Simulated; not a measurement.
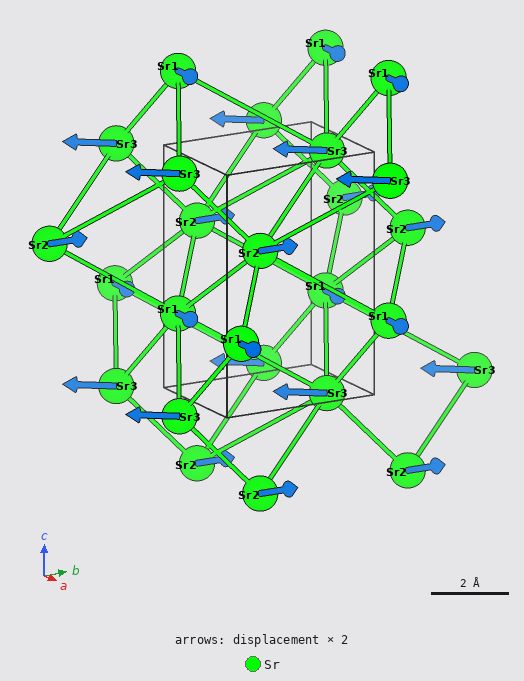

A relaxation of solid Sr (built on the trigonal selenium_152 type) (coarse preliminary run). The starting structure is drawn; blue arrows show the displacements (the part carried along by the change of the cell is left out), 2 times their true length.

A ball-and-stick model of the cell of the calculation, seen slightly off an axis.

Case: trigonal selenium type (P3_121, No. 152).

These are results of DFT r2SCAN, scalar-relativistic, plane waves, PAW, not measurements.

Input
```yaml
crystal:
  lattice:
    - [5.6246462753, 0.0, 0.0]
    - [-2.8123231377, 4.8710865618, 0.0]
    - [0.0, 0.0, 6.3813494836]
  atoms:
    - { symbol: Sr, position: [0.2254, 0.0, 0.3333333333] }
    - { symbol: Sr, position: [0.0, 0.2254, 0.6666666667] }
    - { symbol: Sr, position: [0.7746, 0.7746, 0.0] }
basis:
  ecutwfc: 500
kpoints:
  mp_grid: { grid: [6, 6, 4] }
hamiltonian:
  xc: r2scan
scf:
  occupations: { method: gaussian, width: 0.1 }
  lower_state_search: "off"
output:
  forces: true
  stress: true
  eigenvalues: true
relax:
  adjacent_minimum: "off"
  f_tol: 0.04
  max_steps: 70
  cell: { stress_tol: 0.4 }
```

Describe the change and its energy.

The energy falls by 1057 meV per atom in 10 accepted moves (11 points after the start). The largest force component goes from 2.4 to 0.0056 eV/Å. Pressure: 0.56 GPa at the start and 0.21 GPa at the end. At 1 point the geometry stayed and the basis and grid were re-selected for the new cell (energy shift of 0.6 meV per atom at most each time). The largest moves relative to the cell, 0.73 Å, are those of Sr1, Sr2 and Sr3. Sr1 goes along +a. The volume changes by −6.7 %, with a = b 5.625 → 6.733 Å (+19.7 %), c 6.381 → 4.157 Å (−34.9 %). Among the contacts that change: Sr1–Sr1 6.381 → 4.157 Å, Sr1–Sr2 3.057 → 4.130 Å, Sr1–Sr2 (another image) 4.426 → 4.125 Å. Bond angles that change, for instance: Sr2–Sr1–Sr3 103.1° → 70.7°, Sr2–Sr1–Sr2 78.9° → 109.4°, Sr2–Sr1–Sr3 99.0° → 70.6°. The space group (tolerance 0.01 Å) goes from P3_121 (No. 152) to R-3m (No. 166).

The r2SCAN cell relaxation behind this (3 atoms in its input) took 1.7 min (wall time) on one thread (processor not recorded). The program was a development build.
